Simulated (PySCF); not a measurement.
```xyz
9
charge 0, multiplicity 1
C     1.7057   -0.5031    0.4882
C     0.7408    0.2007   -0.1018
C    -0.7177    0.1413    0.1998
Br    1.1927    1.4322   -1.4813
H     2.7556   -0.4021    0.2101
H     1.4455   -1.2098    1.2808
H    -1.0928    1.1268    0.5171
H    -0.9120   -0.5865    1.0004
H    -1.2912   -0.1514   -0.6934
```

Work out the structure from the coordinates.

Formula C3H5Br. As SMILES it reads `C=C(C)Br`. It has no ring. Among its groups: alkene, C–Br bond. The point group is Cs. Coordination: 2 C trigonal planar; 1 C tetrahedral.

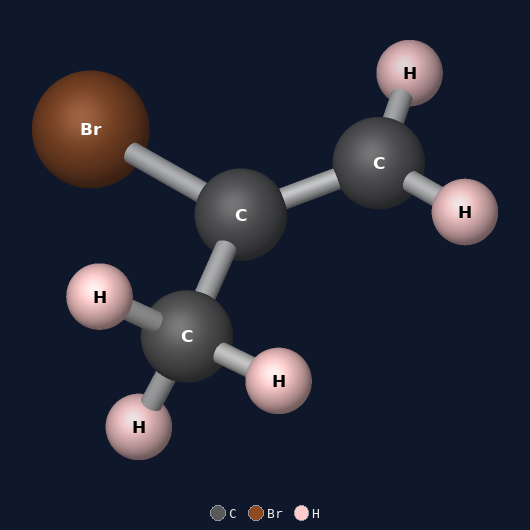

Source: calculation with PySCF.

Time and hardware: the PySCF run behind this (9 atoms in its input) took 2.4 min (wall time) on one thread of Intel Xeon 6975P-C, with a peak memory of 2.5 GiB. The host was shared with other jobs, which can slow a run.
